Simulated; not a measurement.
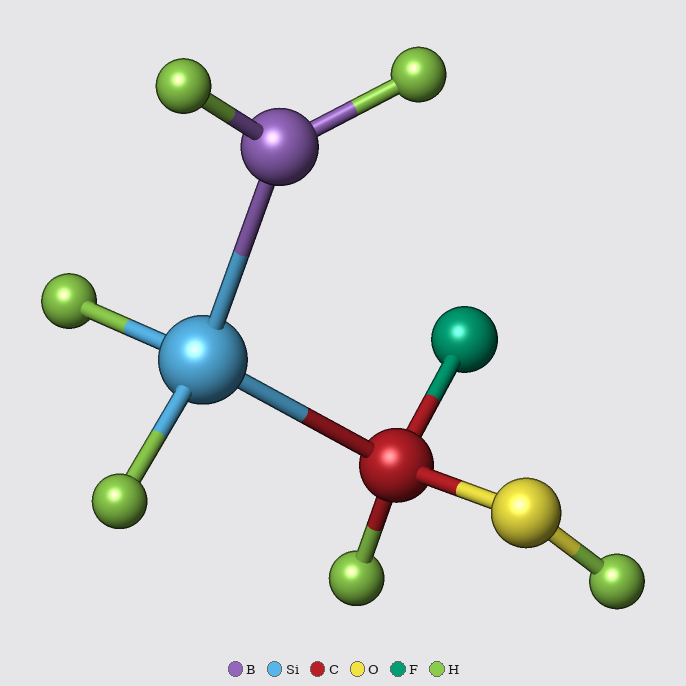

Harmonic vibrations computed with RKS PBE0-D4/def2-TZVP at a stationary point of the same level.

Q: Minimum or transition state?

A: A minimum: no imaginary frequency, and the lowest mode lies at 64 cm⁻¹.

Q: List the wavenumbers.

A: 27 modes: 64, 76, 124, 210, 346, 382, 393, 543, 607, 613, 672, 699, 847, 906, 926, 996, 1141, 1167, 1203, 1346, 1420, 2194, 2210, 2594, 2685, 3015, 3818 cm⁻¹.

Cost: the PBE0-D4/def2-TZVP vibrational analysis behind this (11 atoms in its input) took 2 min (wall time) on 4 threads of Arm Neoverse V2. The host was shared with other jobs. The program was a development build.
